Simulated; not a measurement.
```xyz
48
Lattice="5.6657 0.0000 -5.6657 0.0000 -5.6657 5.6657 -11.3310 -11.3310 -11.3310" Properties=species:S:1:pos:R:3 pbc="T T T"
Al    0.0001   -2.8359   -2.8359
Al   -5.6654  -14.1671   -8.5014
Al   -5.6656   -8.5016   -2.8358
Al    2.8298   -5.6656   -2.8359
Al   -2.8359  -11.3313   -2.8358
Al   -8.5014  -11.3311   -8.5014
Al    2.8298   -2.8359   -5.6656
Al   -2.8359   -8.5016   -5.6655
Al   -8.5014  -14.1671   -5.6654
Ga    0.0010   -5.6647   -5.6648
Ga  -11.3301  -11.3301  -11.3301
Ga   -5.6646  -11.3303   -5.6645
Ga   -0.0009   -5.6666   -0.0008
Ga   -5.6663  -11.3320  -11.3321
Ga   -5.6665   -5.6665   -5.6665
Ga   -2.8305   -8.4962    0.0001
Ga   -2.8303   -8.4960  -11.3311
Ga   -8.4958  -14.1615  -11.3309
Ga   -2.8303  -11.3311   -8.4960
Ga   -2.8305   -5.6656   -2.8305
Ga   -8.4958  -11.3310  -14.1615
Ga    0.0001   -8.4962   -2.8305
Ga   -5.6653  -14.1615  -14.1615
Ga   -5.6654   -8.4960   -8.4960
As    1.4163   -1.4169   -1.4169
As   -4.2492  -12.7481   -7.0824
As   -4.2493   -7.0825   -1.4169
As    4.2488   -4.2494   -1.4169
As   -1.4168   -9.9150   -1.4169
As   -7.0824   -9.9149   -7.0824
As    4.2488   -1.4169   -4.2494
As   -1.4168   -7.0825   -4.2494
As   -7.0824  -12.7481   -4.2491
As    1.4166   -4.2491   -4.2492
As   -4.2490   -9.9147   -4.2490
As   -9.9145   -9.9145   -9.9145
As    1.4172   -4.2485    1.4172
As   -4.2482   -9.9139   -9.9139
As   -4.2483   -4.2483   -4.2483
As   -1.4158   -7.0815    1.4176
As   -1.4157   -7.0814   -9.9135
As   -7.0813  -12.7470   -9.9135
As   -1.4157   -9.9135   -7.0814
As   -1.4158   -4.2480   -1.4159
As   -7.0813  -15.5792   -7.0813
As    1.4177   -7.0815   -1.4159
As   -4.2478   -7.0814   -7.0814
As   -9.9135  -12.7470   -7.0813
```

Space group R3m; a generated structure, not necessarily the stable one.

Method: DFT PBEsol, scalar-relativistic, plane waves, PAW.

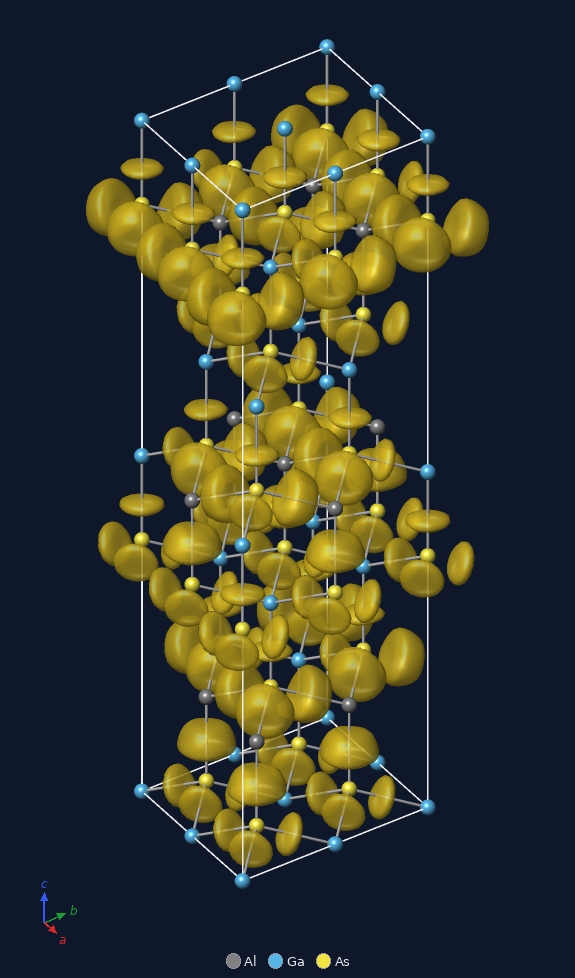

Al3Ga5As8. Isosurface of the electron localisation function at 0.7 (yellow), seen at an oblique angle. Only the valence region is drawn (cores and ρ < 0.01 e/Å³ removed). Sticks mark near contacts.

In a PAW calculation such maps are meaningful between the atoms, not at the nuclei.

> What do the ELF domains correspond to?

At this value the surface marks out 36 regions between bonded Al–As atoms (shared pairs) and 60 regions between bonded As–Ga atoms (shared pairs), counted in one cell of 48 atoms. Regions shared between cells count once.

Values along some short contacts:
Al–As (2.45 Å): the ELF peaks at about 0.90 between the atoms: localised, covalent bonding. Ga–As (2.45 Å): the ELF peaks at about 0.75 between the atoms, as expected for a covalent bond.

Run time: a run of the calculation behind this (16 atoms in its input) took 22 s of wall time on 4 threads of Arm Neoverse V1, with a peak memory of 1.3 GiB. Command: `dft run input.yaml --threads 4 --pin off --max-ram 10240MiB --backend cpu --events-out ev --progress --plain --runs-dir out`. The host was shared with other jobs. The program was a development build.
